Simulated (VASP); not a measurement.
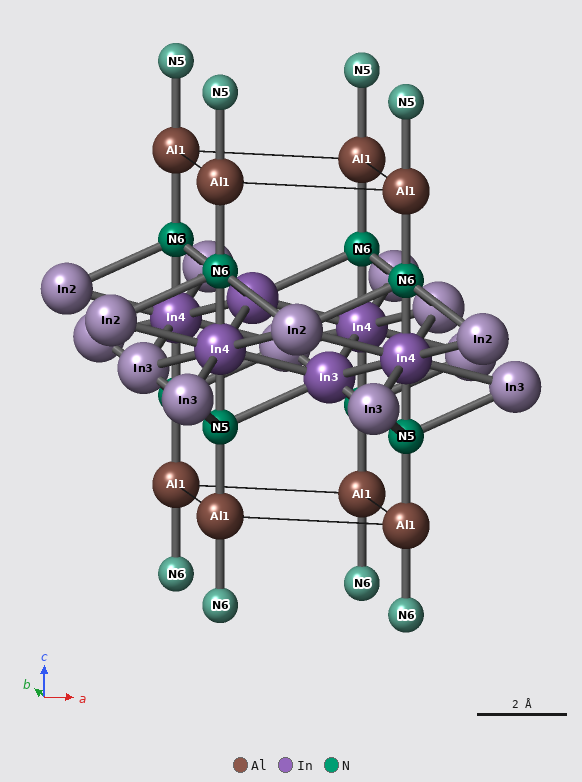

*The structure as given in the input (ball-and-stick view of the cell of the calculation, seen slightly off an axis; neighbours outside the cell are drawn fainter; atoms are numbered from 1 in the order of the input).*

**Geometry relaxation of AlIn3N2 (part 1 of 5)**

System: AlIn3N2 (6 atoms in the cell).
Method: Kohn-Sham DFT of a periodic cell, PBE, VASP PAW PBE potentials, recommended, no spin polarisation (VASP 6.6.1).

The structure was built on a prototype by a generator; it need not be a known phase. The run did not end well.

### OSZICAR
```
N       E                     dE             d eps       ncg     rms          rms(c)
DAV:   1     0.539754609499E+03    0.53975E+03   -0.24992E+04   496   0.206E+03
DAV:   2     0.572377484874E+02   -0.48252E+03   -0.47303E+03   503   0.503E+02
DAV:   3    -0.209623394551E+02   -0.78200E+02   -0.76889E+02   665   0.207E+02
DAV:   4    -0.254463138881E+02   -0.44840E+01   -0.44631E+01   620   0.524E+01
DAV:   5    -0.255633512383E+02   -0.11704E+00   -0.11699E+00   684   0.883E+00    0.212E+01
RMM:   6    -0.190834308946E+02    0.64799E+01   -0.32438E+01   551   0.226E+01    0.115E+01
RMM:   7    -0.182030166073E+02    0.88041E+00   -0.31107E+00   531   0.139E+01    0.590E+00
RMM:   8    -0.181439424739E+02    0.59074E-01   -0.10287E+00   569   0.635E+00    0.900E-01
RMM:   9    -0.181456830274E+02   -0.17406E-02   -0.23511E-01   713   0.318E+00    0.118E+00
RMM:  10    -0.181479033798E+02   -0.22204E-02   -0.34568E-02   696   0.994E-01    0.123E+00
RMM:  11    -0.181485856722E+02   -0.68229E-03   -0.76279E-03   691   0.445E-01    0.172E+00
RMM:  12    -0.181483248672E+02    0.26080E-03   -0.36541E-03   550   0.454E-01    0.501E-01
RMM:  13    -0.181483161068E+02    0.87604E-05   -0.10895E-03   546   0.207E-01    0.428E-01
RMM:  14    -0.181483282722E+02   -0.12165E-04   -0.22934E-04   310   0.130E-01
   1 F= -.18148328E+02 E0= -.18124955E+02  d E =-.181483E+02
       N       E                     dE             d eps       ncg     rms          rms(c)
DAV:   1    -0.520213429951E+02   -0.33873E+02   -0.48066E+03   616   0.137E+03    0.114E+02
RMM:   2    -0.304649069584E+02    0.21556E+02   -0.44149E+02   600   0.202E+02    0.245E+01
RMM:   3    -0.222645213619E+02    0.82004E+01   -0.10499E+02   585   0.118E+02    0.334E+01
RMM:   4    -0.238504873504E+02   -0.15860E+01   -0.31885E+01   637   0.467E+01    0.270E+01
RMM:   5    -0.223939673469E+02    0.14565E+01   -0.42607E+00   606   0.207E+01    0.942E+00
RMM:   6    -0.218887522731E+02    0.50522E+00   -0.26387E+00   614   0.162E+01    0.444E+00
RMM:   7    -0.220340549841E+02   -0.14530E+00   -0.12746E+00   728   0.771E+00    0.344E+00
RMM:   8    -0.220248914197E+02    0.91636E-02   -0.13504E-01   653   0.233E+00    0.371E+00
RMM:   9    -0.220309425245E+02   -0.60511E-02   -0.41109E-02   721   0.128E+00    0.402E+00
RMM:  10    -0.219938280937E+02    0.37114E-01   -0.16559E-01   653   0.138E+00    0.911E-01
RMM:  11    -0.219937990520E+02    0.29042E-04   -0.13059E-02   622   0.807E-01    0.873E-01
RMM:  12    -0.219969617323E+02   -0.31627E-02   -0.15145E-02   635   0.546E-01    0.122E+00
RMM:  13    -0.219947225970E+02    0.22391E-02   -0.18679E-02   624   0.510E-01    0.458E-01
RMM:  14    -0.219955588963E+02   -0.83630E-03   -0.36779E-03   564   0.305E-01    0.534E-01
RMM:  15    -0.219947503831E+02    0.80851E-03   -0.84246E-04   441   0.198E-01    0.544E-01
RMM:  16    -0.219941802797E+02    0.57010E-03   -0.12578E-03   455   0.140E-01    0.361E-01
RMM:  17    -0.219940075452E+02    0.17273E-03   -0.98500E-04   458   0.110E-01    0.136E-01
RMM:  18    -0.219940137941E+02   -0.62489E-05   -0.20483E-04   317   0.826E-02
   2 F= -.21994014E+02 E0= -.21982308E+02  d E =-.384569E+01
       N       E                     dE             d eps       ncg     rms          rms(c)
DAV:   1    -0.380172786953E+02   -0.16023E+02   -0.66355E+02   496   0.241E+02    0.321E+01
RMM:   2    -0.231562079979E+02    0.14861E+02   -0.82346E+01   532   0.912E+01    0.792E+00
RMM:   3    -0.225533840006E+02    0.60282E+00   -0.13104E+01   547   0.264E+01    0.356E+00
RMM:   4    -0.226958963200E+02   -0.14251E+00   -0.32669E+00   630   0.155E+01    0.445E+00
RMM:   5    -0.227587163330E+02   -0.62820E-01   -0.73927E-01   718   0.589E+00    0.569E+00
RMM:   6    -0.227396214041E+02    0.19095E-01   -0.39669E-01   561   0.702E+00    0.770E+00
RMM:   7    -0.228221648539E+02   -0.82543E-01   -0.19425E-01   606   0.240E+00    0.109E+01
RMM:   8    -0.229197765920E+02   -0.97612E-01   -0.14652E-01   587   0.262E+00    0.163E+01
RMM:   9    -0.229972092193E+02   -0.77433E-01   -0.65923E-02   599   0.151E+00    0.188E+01
RMM:  10    -0.227944811454E+02    0.20273E+00   -0.29233E-01   619   0.509E+00    0.922E+00
RMM:  11    -0.227357564895E+02    0.58725E-01   -0.10155E+00   730   0.675E+00    0.445E+00
RMM:  12    -0.227273183557E+02    0.84381E-02   -0.51385E-02   559   0.142E+00    0.249E+00
RMM:  13    -0.227229582841E+02    0.43601E-02   -0.11896E-02   583   0.673E-01    0.166E+00
RMM:  14    -0.227216053549E+02    0.13529E-02   -0.13791E-02   554   0.911E-01    0.279E-01
RMM:  15    -0.227219412764E+02   -0.33592E-03   -0.26462E-03   583   0.329E-01    0.241E-01
RMM:  16    -0.227217475948E+02    0.19368E-03   -0.11329E-03   475   0.275E-01    0.259E-01
RMM:  17    -0.227217747039E+02   -0.27109E-04   -0.28590E-04   350   0.105E-01
   3 F= -.22721775E+02 E0= -.22712370E+02  d E =-.457345E+01
       N       E                     dE             d eps       ncg     rms          rms(c)
DAV:   1    -0.267905145200E+02   -0.40688E+01   -0.27924E+02   496   0.116E+02    0.125E+01
RMM:   2    -0.238436591282E+02    0.29469E+01   -0.14262E+01   513   0.314E+01    0.620E+00
RMM:   3    -0.234047905165E+02    0.43887E+00   -0.40947E+00   626   0.158E+01    0.339E+00
RMM:   4    -0.233275401684E+02    0.77250E-01   -0.93718E-01   671   0.732E+00    0.289E+00
RMM:   5    -0.233044743888E+02    0.23066E-01   -0.18119E-01   645   0.305E+00    0.855E-01
RMM:   6    -0.232922401487E+02    0.12234E-01   -0.61472E-02   594   0.192E+00    0.312E-01
RMM:   7    -0.232922199309E+02    0.20218E-04   -0.21640E-02   691   0.100E+00    0.358E-01
RMM:   8    -0.232924987339E+02   -0.27880E-03   -0.30223E-03   621   0.325E-01    0.402E-01
RMM:   9    -0.232925330211E+02   -0.34287E-04   -0.53225E-04   391   0.149E-01
   4 F= -.23292533E+02 E0= -.23281637E+02  d E =-.570758E+00
       N       E                     dE             d eps       ncg     rms          rms(c)
DAV:   1    -0.238633302668E+02   -0.57083E+00   -0.28323E+01   666   0.456E+01    0.352E+00
RMM:   2    -0.235832000147E+02    0.28013E+00   -0.15750E+00   550   0.112E+01    0.225E+00
RMM:   3    -0.234913968977E+02    0.91803E-01   -0.29987E-01   550   0.430E+00    0.114E+00
RMM:   4    -0.234640341518E+02    0.27363E-01   -0.17582E-01   588   0.273E+00    0.466E-01
RMM:   5    -0.234605680296E+02    0.34661E-02   -0.34804E-02   645   0.150E+00    0.314E-01
RMM:   6    -0.234608842441E+02   -0.31621E-03   -0.10782E-02   592   0.583E-01    0.222E-01
RMM:   7    -0.234603560511E+02    0.52819E-03   -0.30084E-03   471   0.347E-01    0.103E-01
RMM:   8    -0.234604332886E+02   -0.77237E-04   -0.86162E-04   458   0.176E-01
   5 F= -.23460433E+02 E0= -.23450472E+02  d E =-.738659E+00
       N       E                     dE             d eps       ncg     rms          rms(c)
DAV:   1    -0.234618236841E+02   -0.14676E-02   -0.64383E-02   694   0.206E+00    0.169E-01
RMM:   2    -0.234611049261E+02    0.71876E-03   -0.28389E-03   546   0.516E-01    0.101E-01
RMM:   3    -0.234609632451E+02    0.14168E-03   -0.75200E-04   488   0.197E-01    0.523E-02
RMM:   4    -0.234609071814E+02    0.56064E-04   -0.25244E-04   348   0.106E-01
   6 F= -.23460907E+02 E0= -.23450950E+02  d E =-.739132E+00
       N       E                     dE             d eps       ncg     rms          rms(c)
DAV:   1    -0.236281831469E+02   -0.16722E+00   -0.40623E+01   496   0.399E+01    0.329E+00
RMM:   2    -0.236378430487E+02   -0.96599E-02   -0.13768E+00   550   0.116E+01    0.142E+00
RMM:   3    -0.236436758786E+02   -0.58328E-02   -0.50004E-01   675   0.541E+00    0.808E-01
RMM:   4    -0.236456217468E+02   -0.19459E-02   -0.79168E-02   674   0.209E+00    0.851E-01
RMM:   5    -0.236451504494E+02    0.47130E-03   -0.11234E-02   679   0.764E-01    0.412E-01
RMM:   6    -0.236436354810E+02    0.15150E-02   -0.45474E-03   568   0.439E-01    0.268E-01
RMM:   7    -0.236435902781E+02    0.45203E-04   -0.13348E-03   551   0.248E-01    0.956E-02
RMM:   8    -0.236436338072E+02   -0.43529E-04   -0.28894E-04   329   0.137E-01
   7 F= -.23643634E+02 E0= -.23633466E+02  d E =-.182727E+00
       N       E                     dE             d eps       ncg     rms          rms(c)
DAV:   1    -0.237377388283E+02   -0.94149E-01   -0.96382E+01   496   0.628E+01    0.573E+00
RMM:   2    -0.237142648008E+02    0.23474E-01   -0.29823E+00   547   0.168E+01    0.224E+00
RMM:   3    -0.237139551110E+02    0.30969E-03   -0.10767E+00   656   0.810E+00    0.120E+00
RMM:   4    -0.237205753737E+02   -0.66203E-02   -0.19716E-01   683   0.329E+00    0.134E+00
RMM:   5    -0.237202566284E+02    0.31875E-03   -0.21854E-02   687   0.105E+00    0.767E-01
RMM:   6    -0.237167397822E+02    0.35168E-02   -0.95994E-03   595   0.626E-01    0.443E-01
RMM:   7    -0.237164339266E+02    0.30586E-03   -0.35464E-03   626   0.362E-01    0.205E-01
RMM:   8    -0.237165113857E+02   -0.77459E-04   -0.63679E-04   431   0.167E-01
   8 F= -.23716511E+02 E0= -.23705940E+02  d E =-.255604E+00
       N       E                     dE             d eps       ncg     rms          rms(c)
DAV:   1    -0.237241097923E+02   -0.76759E-02   -0.91017E+00   528   0.202E+01    0.169E+00
RMM:   2    -0.237246570198E+02   -0.54723E-03   -0.31506E-01   540   0.515E+00    0.777E-01
RMM:   3    -0.237258911725E+02   -0.12342E-02   -0.11424E-01   645   0.261E+00    0.414E-01
RMM:   4    -0.237258107623E+02    0.80410E-04   -0.18412E-02   703   0.997E-01    0.383E-01
RMM:   5    -0.237254767132E+02    0.33405E-03   -0.26690E-03   565   0.371E-01    0.726E-02
RMM:   6    -0.237253832530E+02    0.93460E-04   -0.79190E-04   423   0.202E-01
   9 F= -.23725383E+02 E0= -.23716234E+02  d E =-.264476E+00
       N       E                     dE             d eps       ncg     rms          rms(c)
DAV:   1    -0.237260514703E+02   -0.57476E-03   -0.52143E-01   552   0.470E+00    0.413E-01
RMM:   2    -0.237260752820E+02   -0.23812E-04   -0.17593E-02   547   0.125E+00    0.188E-01
RMM:   3    -0.237261779071E+02   -0.10263E-03   -0.68205E-03   673   0.632E-01    0.960E-02
RMM:   4    -0.237261860197E+02   -0.81126E-05   -0.99651E-04   482   0.232E-01
  10 F= -.23726186E+02 E0= -.23716947E+02  d E =-.265279E+00
       N       E                     dE             d eps       ncg     rms          rms(c)
DAV:   1    -0.238229205637E+02   -0.96743E-01   -0.39613E+01   664   0.370E+01    0.195E+00
RMM:   2    -0.237998017667E+02    0.23119E-01   -0.57041E-01   556   0.670E+00    0.841E-01
RMM:   3    -0.238040536653E+02   -0.42519E-02   -0.18821E-01   614   0.342E+00    0.464E-01
RMM:   4    -0.238030815975E+02    0.97207E-03   -0.28833E-02   671   0.135E+00    0.412E-01
RMM:   5    -0.238030327807E+02    0.48817E-04   -0.74199E-03   655   0.579E-01    0.172E-01
RMM:   6    -0.238026845594E+02    0.34822E-03   -0.11764E-03   557   0.285E-01    0.599E-02
RMM:   7    -0.238026618122E+02    0.22747E-04   -0.76263E-04   475   0.191E-01
  11 F= -.23802662E+02 E0= -.23791872E+02  d E =-.764758E-01
       N       E                     dE             d eps       ncg     rms          rms(c)
DAV:   1    -0.238005007034E+02    0.21839E-02   -0.20532E+01   575   0.258E+01    0.187E+00
RMM:   2    -0.238211546009E+02   -0.20654E-01   -0.60555E-01   557   0.611E+00    0.790E-01
RMM:   3    -0.238350683715E+02   -0.13914E-01   -0.26624E-01   640   0.408E+00    0.632E-01
RMM:   4    -0.238364622104E+02   -0.13938E-02   -0.26112E-02   647   0.110E+00    0.579E-01
RMM:   5    -0.238361842898E+02    0.27792E-03   -0.43544E-03   614   0.596E-01    0.128E-01
RMM:   6    -0.238358673138E+02    0.31698E-03   -0.25088E-03   602   0.399E-01    0.190E-01
RMM:   7    -0.238358754501E+02   -0.81363E-05   -0.65891E-04   414   0.203E-01
  12 F= -.23835875E+02 E0= -.23821619E+02  d E =-.109689E+00
       N       E                     dE             d eps       ncg     rms          rms(c)
DAV:   1    -0.239161801927E+02   -0.80313E-01   -0.88213E+01   672   0.587E+01    0.259E+00
RMM:   2    -0.238563540341E+02    0.59826E-01   -0.10393E+00   549   0.987E+00    0.112E+00
RMM:   3    -0.238572142562E+02   -0.86022E-03   -0.29634E-01   593   0.459E+00    0.596E-01
RMM:   4    -0.238545490438E+02    0.26652E-02   -0.67983E-02   656   0.214E+00    0.502E-01
RMM:   5    -0.238552216450E+02   -0.67260E-03   -0.18290E-02   670   0.914E-01    0.242E-01
RMM:   6    -0.238547130458E+02    0.50860E-03   -0.25474E-03   628   0.405E-01    0.875E-02
RMM:   7    -0.238546034607E+02    0.10959E-03   -0.17376E-03   557   0.295E-01    0.759E-02
RMM:   8    -0.238546127364E+02   -0.92757E-05   -0.37792E-04   370   0.159E-01
  13 F= -.23854613E+02 E0= -.23834851E+02  d E =-.128427E+00
       N       E                     dE             d eps       ncg     rms          rms(c)
DAV:   1    -0.238648550488E+02   -0.10252E-01   -0.31241E+00   642   0.938E+00    0.697E-01
RMM:   2    -0.238720674998E+02   -0.72125E-02   -0.88774E-02   556   0.224E+00    0.287E-01
RMM:   3    -0.238749264220E+02   -0.28589E-02   -0.44700E-02   634   0.164E+00    0.218E-01
RMM:   4    -0.238756293666E+02   -0.70294E-03   -0.81313E-03   585   0.543E-01    0.237E-01
RMM:   5    -0.238756954450E+02   -0.66078E-04   -0.68008E-04   381   0.191E-01
  14 F= -.23875695E+02 E0= -.23856274E+02  d E =-.210827E-01
       N       E                     dE             d eps       ncg     rms          rms(c)
DAV:   1    -0.239259935601E+02   -0.50364E-01   -0.30008E+01   756   0.310E+01    0.103E+00
RMM:   2    -0.239269497455E+02   -0.95619E-03   -0.26603E-01   555   0.508E+00    0.316E-01
RMM:   3    -0.239334650797E+02   -0.65153E-02   -0.95809E-02   613   0.240E+00    0.258E-01
RMM:   4    -0.239351465235E+02   -0.16814E-02   -0.20293E-02   702   0.101E+00    0.413E-01
RMM:   5    -0.239351622899E+02   -0.15766E-04   -0.19329E-03   525   0.392E-01    0.604E-01
RMM:   6    -0.239352207533E+02   -0.58463E-04   -0.84903E-04   384   0.200E-01
  15 F= -.23935221E+02 E0= -.23917237E+02  d E =-.806080E-01
       N       E                     dE             d eps       ncg     rms          rms(c)
DAV:   1    -0.239691800221E+02   -0.34018E-01   -0.13063E+02   772   0.746E+01    0.197E+00
RMM:   2    -0.240032265570E+02   -0.34047E-01   -0.12572E+00   559   0.113E+01    0.607E-01
RMM:   3    -0.240219811856E+02   -0.18755E-01   -0.29337E-01   591   0.460E+00    0.366E-01
RMM:   4    -0.240262708271E+02   -0.42896E-02   -0.84630E-02   684   0.259E+00    0.457E-01
RMM:   5    -0.240289144498E+02   -0.26436E-02   -0.22757E-02   617   0.989E-01    0.515E-01
RMM:   6    -0.240286603379E+02    0.25411E-03   -0.28149E-03   585   0.510E-01    0.982E-01
RMM:   7    -0.240277721019E+02    0.88824E-03   -0.23867E-03   556   0.349E-01    0.390E-01
RMM:   8    -0.240277830390E+02   -0.10937E-04   -0.58467E-04   452   0.204E-01
  16 F= -.24027783E+02 E0= -.24008842E+02  d E =-.173170E+00
       N       E                     dE             d eps       ncg     rms          rms(c)
DAV:   1    -0.231393912320E+02    0.88838E+00   -0.68401E+02   765   0.229E+02    0.385E+00
RMM:   2    -0.239155354867E+02   -0.77614E+00   -0.11424E+01   568   0.306E+01    0.118E+00
RMM:   3    -0.240755137885E+02   -0.15998E+00   -0.19123E+00   579   0.117E+01    0.749E-01
RMM:   4    -0.240932918524E+02   -0.17778E-01   -0.44340E-01   599   0.783E+00    0.338E-01
RMM:   5    -0.241108558990E+02   -0.17564E-01   -0.19002E-01   714   0.337E+00    0.382E-01
RMM:   6    -0.241127108518E+02   -0.18550E-02   -0.20496E-02   633   0.955E-01    0.450E-01
RMM:   7    -0.241122497396E+02    0.46111E-03   -0.15695E-03   490   0.306E-01    0.588E-01
RMM:   8    -0.241127682539E+02   -0.51851E-03   -0.41833E-03   535   0.705E-01    0.598E-01
RMM:   9    -0.241116273525E+02    0.11409E-02   -0.25854E-03   536   0.596E-01    0.326E-01
RMM:  10    -0.241116538472E+02   -0.26495E-04   -0.32249E-04   343   0.120E-01
  17 F= -.24111654E+02 E0= -.24091660E+02  d E =-.257041E+00
       N       E                     dE             d eps       ncg     rms          rms(c)
DAV:   1    -0.240938943689E+02    0.17733E-01   -0.85118E+01   778   0.555E+01    0.205E+00
RMM:   2    -0.240934155221E+02    0.47885E-03   -0.80907E-01   568   0.893E+00    0.746E-01
RMM:   3    -0.241058716367E+02   -0.12456E-01   -0.20444E-01   564   0.373E+00    0.313E-01
RMM:   4    -0.241077751911E+02   -0.19036E-02   -0.56074E-02   659   0.219E+00    0.285E-01
RMM:   5    -0.241099293356E+02   -0.21541E-02   -0.22552E-02   678   0.100E+00    0.367E-01
RMM:   6    -0.241100203644E+02   -0.91029E-04   -0.16916E-03   553   0.291E-01    0.596E-01
RMM:   7    -0.241096516348E+02    0.36873E-03   -0.64333E-04   467   0.210E-01    0.101E-01
RMM:   8    -0.241096529685E+02   -0.13337E-05   -0.24383E-04   311   0.118E-01
  18 F= -.24109653E+02 E0= -.24087023E+02  d E =-.255040E+00
       N       E                     dE             d eps       ncg     rms          rms(c)
DAV:   1    -0.240454363250E+02    0.64215E-01   -0.11372E+02   636   0.593E+01    0.498E+00
RMM:   2    -0.240929691905E+02   -0.47533E-01   -0.31731E+00   545   0.164E+01    0.181E+00
RMM:   3    -0.241862157296E+02   -0.93247E-01   -0.13447E+00   607   0.816E+00    0.915E-01
RMM:   4    -0.242160163394E+02   -0.29801E-01   -0.31182E-01   685   0.348E+00    0.173E+00
RMM:   5    -0.242181041250E+02   -0.20878E-02   -0.24132E-02   685   0.106E+00    0.206E+00
RMM:   6    -0.242184657775E+02   -0.36165E-03   -0.46023E-03   611   0.416E-01    0.207E+00
RMM:   7    -0.242189298427E+02   -0.46407E-03   -0.33858E-03   569   0.617E-01    0.973E-01
RMM:   8    -0.242193292191E+02   -0.39938E-03   -0.19256E-03   539   0.290E-01    0.453E-01
RMM:   9    -0.242192373208E+02    0.91898E-04   -0.52141E-04   423   0.202E-01
  19 F= -.24219237E+02 E0= -.24193367E+02  d E =-.109584E+00
       N       E                     dE             d eps       ncg     rms          rms(c)
DAV:   1    -0.242007932021E+02    0.18536E-01   -0.25212E+01   650   0.276E+01    0.195E+00
RMM:   2    -0.242386077821E+02   -0.37815E-01   -0.73577E-01   558   0.814E+00    0.100E+00
RMM:   3    -0.242514754170E+02   -0.12868E-01   -0.36939E-01   588   0.453E+00    0.432E-01
RMM:   4    -0.242600268989E+02   -0.85515E-02   -0.89873E-02   643   0.186E+00    0.641E-01
RMM:   5    -0.242609567563E+02   -0.92986E-03   -0.11250E-02   663   0.686E-01    0.985E-01
RMM:   6    -0.242610484632E+02   -0.91707E-04   -0.25664E-03   552   0.372E-01    0.403E-01
RMM:   7    -0.242610610350E+02   -0.12572E-04   -0.64406E-04   462   0.204E-01
  20 F= -.24261061E+02 E0= -.24232043E+02  d E =-.151408E+00
       N       E                     dE             d eps       ncg     rms          rms(c)
DAV:   1    -0.241943758223E+02    0.66673E-01   -0.10312E+02   636   0.566E+01    0.452E+00
RMM:   2    -0.242153432862E+02   -0.20967E-01   -0.28915E+00   548   0.153E+01    0.154E+00
RMM:   3    -0.242967881666E+02   -0.81445E-01   -0.11768E+00   596   0.774E+00    0.853E-01
RMM:   4    -0.243240901687E+02   -0.27302E-01   -0.28755E-01   673   0.334E+00    0.162E+00
RMM:   5    -0.243257707644E+02   -0.16806E-02   -0.20574E-02   680   0.989E-01    0.199E+00
RMM:   6    -0.243261741619E+02   -0.40340E-03   -0.48055E-03   620   0.465E-01    0.176E+00
RMM:   7    -0.243267854080E+02   -0.61125E-03   -0.36107E-03   555   0.583E-01    0.407E-01
RMM:   8    -0.243269035120E+02   -0.11810E-03   -0.11519E-03   543   0.230E-01    0.415E-01
RMM:   9    -0.243269376438E+02   -0.34132E-04   -0.23492E-04   320   0.127E-01
```

Run time: the PBE cell relaxation behind this (6 atoms in its input) lasted 4.7 min of wall time on one MPI rank of Intel Xeon Platinum 8488C (Sapphire Rapids). Command: `mpirun -np 1 vasp_std > vasp.out`. The host was shared, so the time is rough.
